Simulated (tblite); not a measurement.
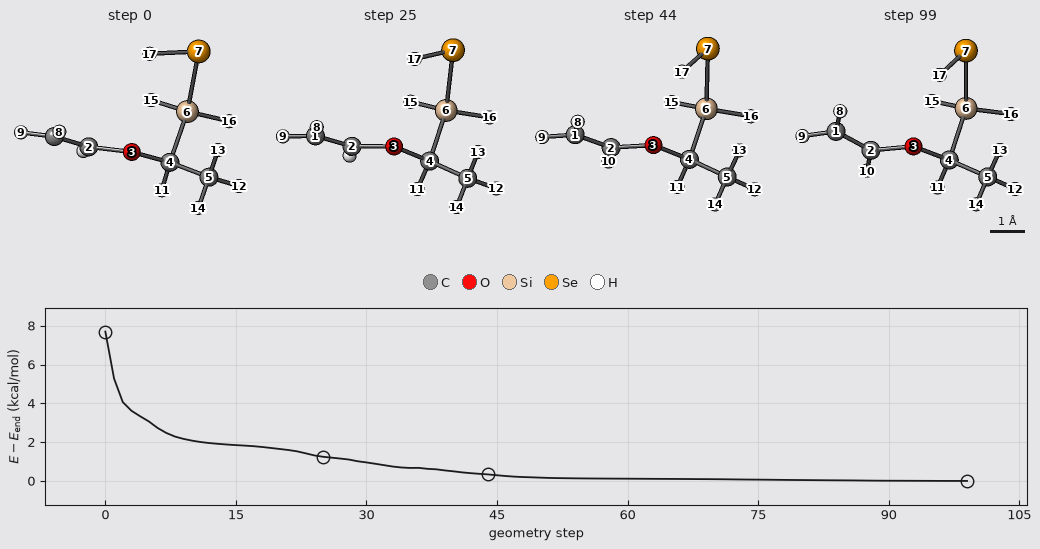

Frames of a relaxation of C4H10OSeSi, marked on the history of the run. A ball-and-stick model, seen at a tilt.

Computed with GFN2-xTB geometry optimisation, gas phase (tblite). 

### Describe the path.

The atom that moves furthest after the best rigid fit is H17 (0.86 Å). By element the largest moves are H 0.86 Å, Se 0.38 Å, C 0.19 Å, O 0.18 Å, Si 0.13 Å. Some distances before and after: Se7–H17 1.533 → 1.434 Å, C4–Si6 1.888 → 1.927 Å, C2–O3 1.387 → 1.355 Å, C5–H13 1.116 → 1.088 Å. Among the angles between lasting bonds that change: C2–O3–C4 123.6° → 117.4°, C4–Si6–Se7 109.9° → 104.0°, O3–C2–H10 119.2° → 115.7°. Among other motions, groups turn about Si6–Se7 by about 45°. After 99 geometry steps the energy has fallen by 7.69 kcal/mol. Cost: 1.3 s on 1 thread of Arm Neoverse N1, with other jobs on the host. From step 0 to 25: H17 moves most (0.35 Å), energy −6.45 kcal/mol. From step 25 to 44: H17 moves most (0.45 Å), energy −0.91 kcal/mol. From step 44 to 99: H8 moves most (0.36 Å), energy −0.33 kcal/mol.
